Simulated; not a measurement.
# How the conductance of W/GaN/HfC changes with thickness, part 6 of 6

Aim: the conductance of W/GaN/HfC junctions as the barrier thickens. The lower electrode is W bcc(001), the upper one HfC rock salt(001); the barrier is GaN zinc blende(001) (Ga and Ga faces). In the first transport cell, after relaxation, the nearest pair of electrode and barrier is W–Ga at 2.84 Å, at a slant, at the lower face and C–Ga at 2.35 Å, at a slant, at the upper one. All share a net of side 3.17 Å, which strains the lower electrode by +0.0 %, the upper one by -3.6 % and the barrier by -1.5 %, against typed lattice constants near PBE's. The first steps treat the bulk electrodes alone.

PBE DFT, plane waves, PAW files (the session's first sound run).

So far, transmission at the Fermi level (a spin, zone mean): step 5 (the open system: T(E)) 3.4e-4; step 6 (40 atoms, atomic planes in the barrier 5, gap between the …) 0.00208; step 7 (42 atoms, atomic planes in the barrier 7, gap between the …) 0.00136. Also channels of the lower lead: step 5 1.26.

### 8. Conductance on a fine mesh, 44 atoms

Level of this step: PBE DFT, plane waves, PAW files; ballistic transmission by layer matching between semi-infinite leads.

System of this step: W/GaN/HfC. The cell holds 44 atoms: 11 W, 5 Ga, 4 N, 12 C and 12 Hf. Cell: a = 3.170 Å, b = 3.170 Å, c = 69.065 Å, α = 90.0°, β = 90.0°, γ = 90.0°. Regions: left electrode, 11 atoms (11 W); barrier, 9 atoms (5 Ga and 4 N); right electrode, 24 atoms (12 C and 12 Hf). Vacuum lies along c.

Barrier layers are added or taken out in the middle, and the relaxed faces stay.

The input, input.yaml:

```yaml
crystal:
  lattice:
    - [3.17, 0.0, 0.0]
    - [0.0, 3.17, 0.0]
    - [0.0, 0.0, 69.0647948404]
  atoms:
    - { symbol: W, position: [0.0, 0.0, 0.1013540982] }
    - { symbol: W, position: [0.5, 0.5, 0.1244771853] }
    - { symbol: W, position: [0.0, 0.0, 0.1476002723] }
    - { symbol: W, position: [0.5, 0.5, 0.1707233594] }
    - { symbol: W, position: [0.0, 0.0, 0.1938464464] }
    - { symbol: W, position: [0.5, 0.5, 0.2169695335] }
    - { symbol: W, position: [0.0, 0.0, 0.2400926206] }
    - { symbol: W, position: [0.5, 0.5, 0.2632157076] }
    - { symbol: W, position: [0.0, 0.0, 0.2863387947] }
    - { symbol: W, position: [0.5, 0.5, 0.3094618817] }
    - { symbol: W, position: [0.0, 0.0, 0.3306828265] }
    - { symbol: Ga, position: [0.5, 0.5, 0.3558320107] }
    - { symbol: "N", position: [0.0, 0.5, 0.3742829334] }
    - { symbol: Ga, position: [0.0, 0.0, 0.3904336091] }
    - { symbol: "N", position: [0.5, 0.0, 0.4077179828] }
    - { symbol: Ga, position: [0.5, 0.5, 0.4238835054] }
    - { symbol: "N", position: [0.0, 0.5, 0.4411743841] }
    - { symbol: Ga, position: [0.0, 0.0, 0.4573482334] }
    - { symbol: "N", position: [0.5, 0.0, 0.4746645171] }
    - { symbol: Ga, position: [0.5, 0.5, 0.4913967616] }
    - { symbol: C, position: [0.0, 0.5, 0.5165663884] }
    - { symbol: Hf, position: [0.5, 0.0, 0.5241455018] }
    - { symbol: C, position: [0.5, 0.0, 0.5567255491] }
    - { symbol: Hf, position: [0.0, 0.5, 0.5567255491] }
    - { symbol: C, position: [0.0, 0.5, 0.5909175844] }
    - { symbol: Hf, position: [0.5, 0.0, 0.5909175844] }
    - { symbol: C, position: [0.5, 0.0, 0.6251096197] }
    - { symbol: Hf, position: [0.0, 0.5, 0.6251096197] }
    - { symbol: C, position: [0.0, 0.5, 0.6593016549] }
    - { symbol: Hf, position: [0.5, 0.0, 0.6593016549] }
    - { symbol: C, position: [0.5, 0.0, 0.6934936902] }
    - { symbol: Hf, position: [0.0, 0.5, 0.6934936902] }
    - { symbol: C, position: [0.0, 0.5, 0.7276857255] }
    - { symbol: Hf, position: [0.5, 0.0, 0.7276857255] }
    - { symbol: C, position: [0.5, 0.0, 0.7618777607] }
    - { symbol: Hf, position: [0.0, 0.5, 0.7618777607] }
    - { symbol: C, position: [0.0, 0.5, 0.796069796] }
    - { symbol: Hf, position: [0.5, 0.0, 0.796069796] }
    - { symbol: C, position: [0.5, 0.0, 0.8302618313] }
    - { symbol: Hf, position: [0.0, 0.5, 0.8302618313] }
    - { symbol: C, position: [0.0, 0.5, 0.8644538665] }
    - { symbol: Hf, position: [0.5, 0.0, 0.8644538665] }
    - { symbol: C, position: [0.5, 0.0, 0.8986459018] }
    - { symbol: Hf, position: [0.0, 0.5, 0.8986459018] }
kpoints:
  mp_grid: { grid: [8, 8, 1] }
scf:
  occupations: { method: fermi_dirac, width: 0.1 }
  max_iter: 150
hamiltonian:
  xc: pbe
output:
  transmission:
    kmesh: [24, 24]
    e_range: [-0.26, 0.27]
    de: 0.0375
    leads: [[4, 5], [32, 34]]
```

The run is started by

```console
dft run input.yaml --threads 4 --pin off --max-ram 10240MiB --backend cpu --events-out ev --progress --plain --runs-dir out
```

Numbers of over 12 decimals in the logs are rounded to 6 here.

Log:

```text
[...]
Crystal: 44 atoms, lattice volume = 694.025 Å³
Basis set: ecut = 420 eV, 13663 PW (Γ)
Bands: 360, of which v1, the nominal top of the filled ones, is band 300 counted from 1 (299 counted from 0)
Symmetry: 4 space group operations
[...]
k-points: 25 of 64
[...]
channels       : 1.177083e0 a spin
[...]
slowest decay  : 0.0380 /Å at (0.2500, 0.2917)
[...]
filled         : 12.5 meV under the level at which it is neutral
    channels       : 3.645833e-1 a spin
[...]
slowest decay  : 0.0184 /Å at (0.5000, 0.5000)
  junction   : crystal 0 to crystal 1, 14.88 to 48.38 Å
    transmission   : 9.492677e-4 a spin
[...]
resistance     : 1.3031e0 Ω µm² beyond half of each lead's own
[key lines of the parts left out:]
SCF converged after 10 iterations
Free energy (F): -326368.831173 eV
Fermi energy:    15.605236 eV
```

Wall time 10 min (4 threads of Arm Neoverse V2, shared host); peak memory 7.2 GiB.

G = 7.7e11 S/m² (1/G = 1.31 Ω µm²), 0.69 times the step before of this kind, a change inside the error estimates. The largest error estimate is 77 %, from the mesh across the current. In the worse lead the potential repeats within 68 meV, which the program flags as too much for a lead, so G carries that doubt.

### 9. Conductance on a fine mesh, 46 atoms

System of this step: W/GaN/HfC. The cell holds 46 atoms: 11 W, 6 Ga, 5 N, 12 C and 12 Hf. Cell: a = 3.170 Å, b = 3.170 Å, c = 71.375 Å, α = 90.0°, β = 90.0°, γ = 90.0°. Regions: left electrode, 11 atoms (11 W); barrier, 11 atoms (6 Ga and 5 N); right electrode, 24 atoms (12 C and 12 Hf). Vacuum lies along c.

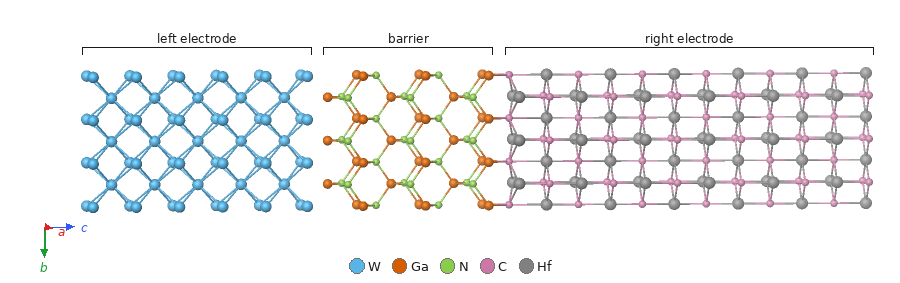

The cell of this step (tungsten blue, gallium orange, nitrogen green, carbon pink, hafnium grey). 1×3×1 cells are drawn. Some periodic images of atoms are drawn too.

Barrier layers are added or taken out in the middle, and the relaxed faces stay.

The input, input.yaml:

```yaml
crystal:
  lattice:
    - [3.17, 0.0, 0.0]
    - [0.0, 3.17, 0.0]
    - [0.0, 0.0, 71.3754543356]
  atoms:
    - { symbol: W, position: [0.0, 0.0, 0.0980729309] }
    - { symbol: W, position: [0.5, 0.5, 0.1204474471] }
    - { symbol: W, position: [0.0, 0.0, 0.1428219634] }
    - { symbol: W, position: [0.5, 0.5, 0.1651964797] }
    - { symbol: W, position: [0.0, 0.0, 0.1875709959] }
    - { symbol: W, position: [0.5, 0.5, 0.2099455122] }
    - { symbol: W, position: [0.0, 0.0, 0.2323200284] }
    - { symbol: W, position: [0.5, 0.5, 0.2546945447] }
    - { symbol: W, position: [0.0, 0.0, 0.277069061] }
    - { symbol: W, position: [0.5, 0.5, 0.2994435772] }
    - { symbol: W, position: [0.0, 0.0, 0.3199775298] }
    - { symbol: Ga, position: [0.5, 0.5, 0.3443125518] }
    - { symbol: "N", position: [0.0, 0.5, 0.3621661571] }
    - { symbol: Ga, position: [0.0, 0.0, 0.3777939821] }
    - { symbol: "N", position: [0.5, 0.0, 0.3945188034] }
    - { symbol: Ga, position: [0.5, 0.5, 0.4101609946] }
    - { symbol: "N", position: [0.0, 0.5, 0.4268921104] }
    - { symbol: Ga, position: [0.0, 0.0, 0.4425343016] }
    - { symbol: "N", position: [0.5, 0.0, 0.4592654173] }
    - { symbol: Ga, position: [0.5, 0.5, 0.4749156656] }
    - { symbol: "N", position: [0.0, 0.5, 0.491671364] }
    - { symbol: Ga, position: [0.0, 0.0, 0.5078619304] }
    - { symbol: C, position: [0.5, 0.0, 0.5322167331] }
    - { symbol: Hf, position: [0.0, 0.5, 0.5395504855] }
    - { symbol: C, position: [0.0, 0.5, 0.571075809] }
    - { symbol: Hf, position: [0.5, 0.0, 0.571075809] }
    - { symbol: C, position: [0.5, 0.0, 0.604160935] }
    - { symbol: Hf, position: [0.0, 0.5, 0.604160935] }
    - { symbol: C, position: [0.0, 0.5, 0.637246061] }
    - { symbol: Hf, position: [0.5, 0.0, 0.637246061] }
    - { symbol: C, position: [0.5, 0.0, 0.6703311871] }
    - { symbol: Hf, position: [0.0, 0.5, 0.6703311871] }
    - { symbol: C, position: [0.0, 0.5, 0.7034163131] }
    - { symbol: Hf, position: [0.5, 0.0, 0.7034163131] }
    - { symbol: C, position: [0.5, 0.0, 0.7365014391] }
    - { symbol: Hf, position: [0.0, 0.5, 0.7365014391] }
    - { symbol: C, position: [0.0, 0.5, 0.7695865651] }
    - { symbol: Hf, position: [0.5, 0.0, 0.7695865651] }
    - { symbol: C, position: [0.5, 0.0, 0.8026716911] }
    - { symbol: Hf, position: [0.0, 0.5, 0.8026716911] }
    - { symbol: C, position: [0.0, 0.5, 0.8357568171] }
    - { symbol: Hf, position: [0.5, 0.0, 0.8357568171] }
    - { symbol: C, position: [0.5, 0.0, 0.8688419431] }
    - { symbol: Hf, position: [0.0, 0.5, 0.8688419431] }
    - { symbol: C, position: [0.0, 0.5, 0.9019270691] }
    - { symbol: Hf, position: [0.5, 0.0, 0.9019270691] }
kpoints:
  mp_grid: { grid: [8, 8, 1] }
scf:
  occupations: { method: fermi_dirac, width: 0.1 }
  max_iter: 150
hamiltonian:
  xc: pbe
output:
  transmission:
    kmesh: [24, 24]
    e_range: [-0.26, 0.27]
    de: 0.0375
    leads: [[4, 5], [34, 36]]
```

Log:

```text
Engine: dft, aarch64-unknown-linux-gnu
Pseudopotentials: kind: paw
Pseudopotential: W, paw, valence charge 14, recommended cutoff 420 eV (normal), W.paw
Pseudopotential: Ga, paw, valence charge 13, recommended cutoff 420 eV (normal), Ga.paw
Pseudopotential: N, paw, valence charge 5, recommended cutoff 420 eV (normal), N.paw
Pseudopotential: C, paw, valence charge 4, recommended cutoff 420 eV (normal), C.paw
Pseudopotential: Hf, paw, valence charge 26, recommended cutoff 420 eV (normal), Hf.paw
Functional definition: PBE
  parameter kappa = 0.804
  parameter beta = 0.066725
  exchange = pbe_x(kappa = kappa, mu = beta*pi^2/3)
  correlation = pbe_c(beta = beta)
Crystal: 46 atoms, lattice volume = 717.245 Å³
Basis set: ecut = 420 eV, 14111 PW (Γ)
Bands: 371, of which v1, the nominal top of the filled ones, is band 309 counted from 1 (308 counted from 0)
Symmetry: 4 space group operations
Space group: Pmm2 (ITA 25), of the structure as read, at distance tolerance 9.0e-5 Å
k-points: 25 of 64
Non-local potential: W, projectors of the file, l = 0: 3, l = 1: 2, l = 2: 2, l = 3: 1
Non-local potential: Ga, projectors of the file, l = 0: 2, l = 1: 2, l = 2: 3, l = 3: 1
Non-local potential: N, projectors of the file, l = 0: 2, l = 1: 2, l = 2: 1
Non-local potential: C, projectors of the file, l = 0: 2, l = 1: 2, l = 2: 1
Non-local potential: Hf, projectors of the file, l = 0: 3, l = 1: 2, l = 2: 2, l = 3: 3
PAW form: soft (Blöchl's): semilocal exchange-correlation on the pseudo side does not see the compensation charge
PAW one-centre angular grid: W, 590 points (default); XC on 64 Gauss nodes
PAW one-centre angular grid: Ga, 590 points (default); XC on 64 Gauss nodes
PAW one-centre angular grid: N, 110 points (default); XC on 64 Gauss nodes
PAW one-centre angular grid: C, 110 points (default); XC on 64 Gauss nodes
PAW one-centre angular grid: Hf, 590 points (default); XC on 64 Gauss nodes
Initial density: superposition of atomic densities (neutral atoms: chi_scale 0, normalization atom), corrected by the library's trained network
Initial wavefunctions: pseudopotential atomic-orbital guess
Functional: x = pbe(κ = 0.804, μ = 0.219515), c = pbe(β = 0.066725)
SCF iter   1: F=—  HF=-330536.897942 eV  |F-HF|=—  |Δ(HF+E_count)|=         —  Δρ=7.07e-3  dr2=2.21e1  ethr=1.77e-3  ⟨swp⟩=7.0  Hψ=36681  notcnv=0  defer=480
preconditioner: auto → LDOS  [metal: Δε(μ)=0.004 eV  Ē_g=14.684 eV  σ=0.100 eV  W_gap=0.01  n_scr=224 (ndim 8)  ℏωp=31.2 eV  f_vac=0.156  D(μ)=11.28/eV (n_scr^D=38)  β→1.0]
SCF iter   2: F=—  HF=-330536.750482 eV  |F-HF|=—  |Δ(HF+E_count)|=   1.47e-1  Δρ=3.61e-3  dr2=1.18e0  ethr=1.77e-3  ⟨swp⟩=2.0  Hψ=11126  notcnv=0  defer=590
SCF iter   3: F=—  HF=-330536.721475 eV  |F-HF|=—  |Δ(HF+E_count)|=   2.90e-2  Δρ=1.90e-3  dr2=1.41e-1  ethr=1.92e-4  ⟨swp⟩=2.2  Hψ=11111  notcnv=0  defer=650
SCF iter   4: F=—  HF=-330536.712910 eV  |F-HF|=—  |Δ(HF+E_count)|=   8.57e-3  Δρ=3.69e-4  dr2=9.48e-3  ethr=2.28e-5  ⟨swp⟩=2.1  Hψ=11837  notcnv=0  defer=565
SCF iter   5: F=—  HF=-330536.712789 eV  |F-HF|=—  |Δ(HF+E_count)|=   1.21e-4  Δρ=1.91e-4  dr2=6.62e-4  ethr=1.54e-6  ⟨swp⟩=2.6  Hψ=13163  notcnv=0  defer=565
SCF iter   6: F=—  HF=-330536.712771 eV  |F-HF|=—  |Δ(HF+E_count)|=   1.85e-5  Δρ=7.76e-5  dr2=9.96e-5  ethr=1.07e-7  ⟨swp⟩=2.9  Hψ=14692  notcnv=0  defer=565
SCF iter   7: F=—  HF=-330536.713232 eV  |F-HF|=—  |Δ(HF+E_count)|=   4.61e-4  Δρ=2.62e-5  dr2=1.38e-5  ethr=1.61e-8  ⟨swp⟩=2.7  Hψ=15309  notcnv=0  defer=562
SCF iter   8: F=—  HF=-330536.713236 eV  |F-HF|=—  |Δ(HF+E_count)|=   3.86e-6  Δρ=1.10e-5  dr2=1.47e-6  ethr=2.24e-9  ⟨swp⟩=2.3  Hψ=15768  notcnv=0  defer=562
SCF iter   9: F=—  HF=-330536.713236 eV  |F-HF|=—  |Δ(HF+E_count)|=   5.42e-7  Δρ=4.05e-6  dr2=2.22e-7  ethr=2.38e-10  ⟨swp⟩=3.3  Hψ=19238  notcnv=0  defer=562
```

Elapsed: 8 min, on 4 threads; peak memory 7.6 GiB.

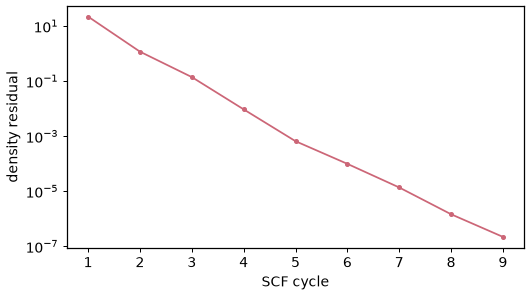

Residual by cycle in this run.

The run was cut off at its time limit.

After 9 cycles the residual stands at 2.2e-7.

### 10. Conductance, 48 atoms

System of this step: W/GaN/HfC. The cell holds 48 atoms: 11 W, 7 Ga, 6 N, 12 C and 12 Hf. Cell: a = 3.170 Å, b = 3.170 Å, c = 73.686 Å, α = 90.0°, β = 90.0°, γ = 90.0°. Regions: left electrode, 11 atoms (11 W); barrier, 13 atoms (7 Ga and 6 N); right electrode, 24 atoms (12 C and 12 Hf). Vacuum lies along c.

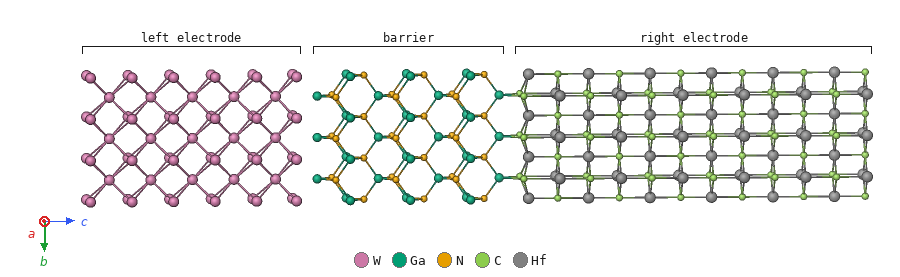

The cell of this step (tungsten pink, gallium teal, nitrogen orange, carbon green, hafnium grey). 1×3×1 cells are drawn. Some periodic images of atoms are drawn too.

Barrier layers are added or taken out in the middle, and the relaxed faces stay.

The input, input.yaml:

```yaml
crystal:
  lattice:
    - [3.17, 0.0, 0.0]
    - [0.0, 3.17, 0.0]
    - [0.0, 0.0, 73.6861138307]
  atoms:
    - { symbol: W, position: [0.0, 0.0, 0.0949975462] }
    - { symbol: W, position: [0.5, 0.5, 0.1166704392] }
    - { symbol: W, position: [0.0, 0.0, 0.1383433322] }
    - { symbol: W, position: [0.5, 0.5, 0.1600162253] }
    - { symbol: W, position: [0.0, 0.0, 0.1816891183] }
    - { symbol: W, position: [0.5, 0.5, 0.2033620114] }
    - { symbol: W, position: [0.0, 0.0, 0.2250349044] }
    - { symbol: W, position: [0.5, 0.5, 0.2467077974] }
    - { symbol: W, position: [0.0, 0.0, 0.2683806905] }
    - { symbol: W, position: [0.5, 0.5, 0.2900535835] }
    - { symbol: W, position: [0.0, 0.0, 0.3099436296] }
    - { symbol: Ga, position: [0.5, 0.5, 0.3335155505] }
    - { symbol: "N", position: [0.0, 0.5, 0.3508092999] }
    - { symbol: Ga, position: [0.0, 0.0, 0.3659470654] }
    - { symbol: "N", position: [0.5, 0.0, 0.3821474274] }
    - { symbol: Ga, position: [0.5, 0.5, 0.3972991086] }
    - { symbol: "N", position: [0.0, 0.5, 0.4135055677] }
    - { symbol: Ga, position: [0.0, 0.0, 0.4286572489] }
    - { symbol: "N", position: [0.5, 0.0, 0.444863708] }
    - { symbol: Ga, position: [0.5, 0.5, 0.4600153892] }
    - { symbol: "N", position: [0.0, 0.5, 0.4762218483] }
    - { symbol: Ga, position: [0.0, 0.0, 0.4913813338] }
    - { symbol: "N", position: [0.5, 0.0, 0.5076116047] }
    - { symbol: Ga, position: [0.5, 0.5, 0.523294465] }
    - { symbol: C, position: [0.0, 0.5, 0.5468855464] }
    - { symbol: Hf, position: [0.5, 0.0, 0.553989326] }
    - { symbol: C, position: [0.5, 0.0, 0.584526074] }
    - { symbol: Hf, position: [0.0, 0.5, 0.584526074] }
    - { symbol: C, position: [0.0, 0.5, 0.616573712] }
    - { symbol: Hf, position: [0.5, 0.0, 0.616573712] }
    - { symbol: C, position: [0.5, 0.0, 0.64862135] }
    - { symbol: Hf, position: [0.0, 0.5, 0.64862135] }
    - { symbol: C, position: [0.0, 0.5, 0.6806689879] }
    - { symbol: Hf, position: [0.5, 0.0, 0.6806689879] }
    - { symbol: C, position: [0.5, 0.0, 0.7127166259] }
    - { symbol: Hf, position: [0.0, 0.5, 0.7127166259] }
    - { symbol: C, position: [0.0, 0.5, 0.7447642639] }
    - { symbol: Hf, position: [0.5, 0.0, 0.7447642639] }
    - { symbol: C, position: [0.5, 0.0, 0.7768119019] }
    - { symbol: Hf, position: [0.0, 0.5, 0.7768119019] }
    - { symbol: C, position: [0.0, 0.5, 0.8088595399] }
    - { symbol: Hf, position: [0.5, 0.0, 0.8088595399] }
    - { symbol: C, position: [0.5, 0.0, 0.8409071779] }
    - { symbol: Hf, position: [0.0, 0.5, 0.8409071779] }
    - { symbol: C, position: [0.0, 0.5, 0.8729548159] }
    - { symbol: Hf, position: [0.5, 0.0, 0.8729548159] }
    - { symbol: C, position: [0.5, 0.0, 0.9050024538] }
    - { symbol: Hf, position: [0.0, 0.5, 0.9050024538] }
kpoints:
  mp_grid: { grid: [8, 8, 1] }
scf:
  occupations: { method: fermi_dirac, width: 0.1 }
  max_iter: 150
hamiltonian:
  xc: pbe
output:
  transmission:
    kmesh: [24, 24]
    e_range: [-0.26, 0.27]
    de: 0.0375
    leads: [[4, 5], [36, 38]]
```

Log:

```text
Engine: dft, aarch64-unknown-linux-gnu
Pseudopotentials: kind: paw
Pseudopotential: W, paw, valence charge 14, recommended cutoff 420 eV (normal), W.paw
Pseudopotential: Ga, paw, valence charge 13, recommended cutoff 420 eV (normal), Ga.paw
Pseudopotential: N, paw, valence charge 5, recommended cutoff 420 eV (normal), N.paw
Pseudopotential: C, paw, valence charge 4, recommended cutoff 420 eV (normal), C.paw
Pseudopotential: Hf, paw, valence charge 26, recommended cutoff 420 eV (normal), Hf.paw
Functional definition: PBE
  parameter kappa = 0.804
  parameter beta = 0.066725
  exchange = pbe_x(kappa = kappa, mu = beta*pi^2/3)
  correlation = pbe_c(beta = beta)
Crystal: 48 atoms, lattice volume = 740.464 Å³
Basis set: ecut = 420 eV, 14559 PW (Γ)
Bands: 381, of which v1, the nominal top of the filled ones, is band 318 counted from 1 (317 counted from 0)
Symmetry: 4 space group operations
Space group: Pmm2 (ITA 25), of the structure as read, at distance tolerance 9.0e-5 Å
k-points: 25 of 64
Non-local potential: W, projectors of the file, l = 0: 3, l = 1: 2, l = 2: 2, l = 3: 1
Non-local potential: Ga, projectors of the file, l = 0: 2, l = 1: 2, l = 2: 3, l = 3: 1
Non-local potential: N, projectors of the file, l = 0: 2, l = 1: 2, l = 2: 1
Non-local potential: C, projectors of the file, l = 0: 2, l = 1: 2, l = 2: 1
Non-local potential: Hf, projectors of the file, l = 0: 3, l = 1: 2, l = 2: 2, l = 3: 3
PAW form: soft (Blöchl's): semilocal exchange-correlation on the pseudo side does not see the compensation charge
PAW one-centre angular grid: W, 590 points (default); XC on 64 Gauss nodes
PAW one-centre angular grid: Ga, 590 points (default); XC on 64 Gauss nodes
PAW one-centre angular grid: N, 110 points (default); XC on 64 Gauss nodes
PAW one-centre angular grid: C, 110 points (default); XC on 64 Gauss nodes
PAW one-centre angular grid: Hf, 590 points (default); XC on 64 Gauss nodes
Initial density: superposition of atomic densities (neutral atoms: chi_scale 0, normalization atom), corrected by the library's trained network
Initial wavefunctions: pseudopotential atomic-orbital guess
Functional: x = pbe(κ = 0.804, μ = 0.219515), c = pbe(β = 0.066725)
SCF iter   1: F=—  HF=-334704.790142 eV  |F-HF|=—  |Δ(HF+E_count)|=         —  Δρ=6.96e-3  dr2=2.31e1  ethr=1.77e-3  ⟨swp⟩=7.0  Hψ=37720  notcnv=0  defer=514
preconditioner: auto → LDOS  [metal: Δε(μ)=0.003 eV  Ē_g=14.677 eV  σ=0.100 eV  W_gap=0.01  n_scr=226 (ndim 8)  ℏωp=31.2 eV  f_vac=0.151  D(μ)=11.19/eV (n_scr^D=38)  β→1.0]
SCF iter   2: F=—  HF=-334704.648705 eV  |F-HF|=—  |Δ(HF+E_count)|=   1.41e-1  Δρ=3.72e-3  dr2=1.56e0  ethr=1.77e-3  ⟨swp⟩=2.0  Hψ=11439  notcnv=0  defer=623
```

Wall time 1.8 min (4 threads); peak memory 7.9 GiB.

The run was cut off at its time limit.

### 11. Fit against thickness

This step: Fit of the logarithm of the conductance against the barrier's thickness, from PBE DFT, plane waves, PAW files.

No new run: the logarithm is fitted against the thickness.

This step gave:

- decay constant of the conductance: 0.19 Å⁻¹
- r.m.s. misfit of ln G: 0.03

From the end points alone, β = ln(1.8e+12 / 7.66e+11) / 4.62 Å = 0.86 / 4.62 Å = 0.19 Å⁻¹. One end point carries an error estimate of 77 %; a factor of 1.8 on it would move β by 0.12 Å⁻¹.

### 12. Results

| Quantity | Value |
| --- | --- |
| 1/G at 8.48 Å gap | 0.554 Ω um² |
| 1/G at 13.1 Å gap | 1.31 Ω um² |
| decay constant β | 0.19 Å⁻¹ |

What this shows: A fit of ln G against d gives β = 0.19 Å⁻¹, and step by step the slopes are 0.21 and 0.16 Å⁻¹. They differ by more than a fifth, so the fit is an average; how much of this is a real bend and how much error of the runs wasn't traced. At the Fermi level the layers of the barrier in the wide-window run (9 planes) hold from 0.0055 to 0.16 states an eV and atom. The program's largest error estimate on these conductances is 80 %, from the mesh across the current, in the run that gave 1.1e12 S/m². In 3 of these 3 runs a lead's potential steps by more than 25 meV, which the program flags as too much. No spin-orbit coupling, phonons, disorder or image charges enter; the interfaces are ordered, one cell wide and lattice-matched by strain. Semilocal gaps are too small, which can bring a band edge of the barrier nearer to the Fermi level than it is.

[Logs are printed without paths, hosts, clocks, repeated set-up lines and the standing remarks that a program may print on its own settings, such as how far it seeks lower states.]

[Hosts, paths, dates, database ids (printed as entryN), source tags and the programs' standing remarks are cut or masked in the printed files.]
